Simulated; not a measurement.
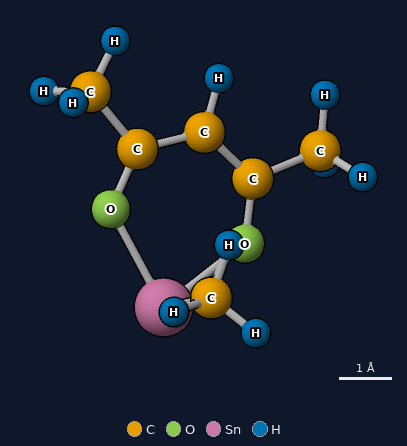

*The structure (ball-and-stick view, seen at a tilt). Sticks mark near contacts.*

## C₆H₁₀O₂Sn: single-point calculation

- system: C₆H₁₀O₂Sn, SMILES CC1=CC(C)=[O+][Sn-]([CH3])[O]1
- method: RKS B2PLYP/def2-SVPD

The geometry comes from this level: PBE0-D4/def2-TZVP.

### Input file
```yaml
crystal:
  periodic: [false, false, false]
  atoms:
    - {symbol: C, position_ang: [2.356185, -1.395036, -0.451741]}
    - {symbol: C, position_ang: [1.333393, -0.390235, -0.017692]}
    - {symbol: C, position_ang: [0.368053, 0.034168, -0.936310]}
    - {symbol: C, position_ang: [-0.592774, 1.028224, -0.725290]}
    - {symbol: C, position_ang: [-1.481479, 1.431607, -1.861783]}
    - {symbol: O, position_ang: [-0.788546, 1.659536, 0.356073]}
    - {symbol: Sn, position_ang: [0.048721, 1.217394, 2.304948]}
    - {symbol: C, position_ang: [-1.292366, -0.505656, 2.502856]}
    - {symbol: O, position_ang: [1.451907, 0.009960, 1.178984]}
    - {symbol: H, position_ang: [2.312565, -2.258333, 0.216419]}
    - {symbol: H, position_ang: [3.351284, -0.956498, -0.343711]}
    - {symbol: H, position_ang: [2.213358, -1.720984, -1.480697]}
    - {symbol: H, position_ang: [0.405828, -0.406440, -1.922383]}
    - {symbol: H, position_ang: [-1.333691, 2.494863, -2.066421]}
    - {symbol: H, position_ang: [-1.290364, 0.858196, -2.767360]}
    - {symbol: H, position_ang: [-2.523971, 1.305529, -1.560272]}
    - {symbol: H, position_ang: [-0.928450, -1.178567, 3.284441]}
    - {symbol: H, position_ang: [-1.355771, -1.059831, 1.563542]}
    - {symbol: H, position_ang: [-2.295583, -0.172200, 2.782996]}
basis:
  gaussian: {orbitals: def2-SVPD, point_charges: [{charge: -1.00, position_ang: [7.304, -0.635, 0.993]}]}
hamiltonian: {xc: {name: B2PLYP}}
scf: {lower_state_search: light}
outputs: {forces: true}
output: {forces: true}
```

Hardware: 4 CPU threads, shared host.

Launched with:
```bash
dft run in.yaml --threads 4 --pin off --events-out ev --progress --plain --max-ram 46080MiB --backend cuda --devices 0, --max-vram 37GiB
```

### Log
```
Error: YAML parse error: error: line 27 column 1: unknown field `outputs`, expected one of crystal, accuracy, basis, kpoints, hamiltonian, magnetization, projection, total_charge, correlation, batch, efield, external_charges, scf, relax, neb, saddle, md, ramp, phonons, dielectric, real_time, elastic, magnetic_configurations, gw, evaluate, workflow, output, checkpoint, execution
  --> <input>:27:1
   |
25 | hamiltonian: {xc: {name: B2PLYP}}
26 | scf: {lower_state_search: light}
27 | outputs: {forces: true}
   | ^ unknown field `outputs`, expected one of crystal, accuracy, basis, kpoints, hamiltonian, magnetization, projection, total_charge, correlation, batch, efield, external_charges, scf, relax, neb, saddle, md, ramp, phonons, dielectric, real_time, elastic, magnetic_configurations, gw, evaluate, workflow, output, checkpoint, execution
28 | output: {forces: true}
   |
```

### What the run reported

- outcome: refused by the program

### Diagnosis

This input holds a deliberate fault: key. The program refused the input: “YAML parse error: error: line 27 column 1: unknown field `outputs`, expected one of crystal, accuracy, basis, kpoints, hamiltonian, magnetization, projection, total_charge, correlation, batch, efield, external_charges, scf, relax, neb, saddle, md, ramp, phonons, dielectric, real_time, elastic, magnetic_configurations, …”

Run time: the run behind this (19 atoms in its input) lasted 0.05 s of wall time on one NVIDIA H100 GPU, with 4 threads of AMD EPYC 7R13. The machine and GPU were shared, and the program was a development build.
